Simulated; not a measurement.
```sh
dft run in.yaml --threads 2 --pin off --events-out ev --progress --plain --max-ram 4352MiB
```

```yaml
crystal:
  periodic: [false, false, false]
  atoms:
    - {symbol: C, position_ang: [-0.292274, 2.120837, 0.289170]}
    - {symbol: C, position_ang: [0.117124, 0.904941, 0.104867]}
    - {symbol: N, position_ang: [0.375041, -0.280786, -0.077209]}
    - {symbol: Al, position_ang: [-1.048018, -2.030238, -0.076520]}
    - {symbol: H, position_ang: [-0.527866, 2.746845, -0.561999]}
    - {symbol: H, position_ang: [-0.384560, 2.520641, 1.290382]}
    - {symbol: H, position_ang: [1.353447, -0.547112, -0.163382]}
    - {symbol: H, position_ang: [0.339586, -2.805742, 0.457474]}
basis:
  gaussian: {orbitals: def2-TZVPP}
hamiltonian: {xc: {name: wB97M-V}}
```

Describe the molecule in this file.

The molecule is C2H4AlN. This geometry has C1 symmetry. Coordination: 1 C trigonal planar; 1 C linear; 1 N trigonal planar; 1 Al bent.

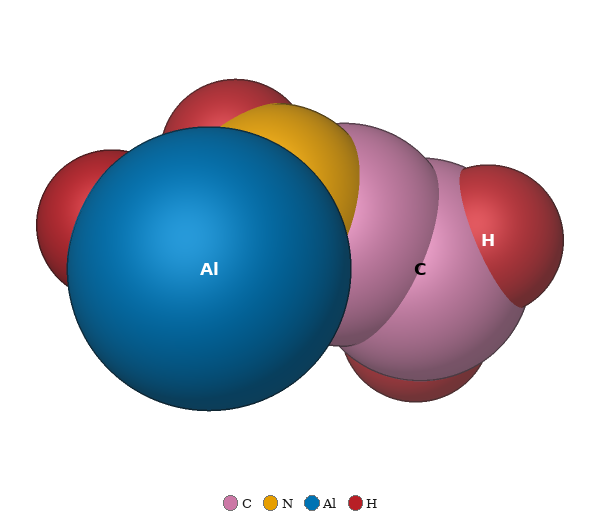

Cost: the wB97M-V/def2-TZVPP run behind this (8 atoms in its input) took 8 s of wall time on 2 threads of Intel Xeon Platinum 8259CL. The host was shared, and the program was a development build.
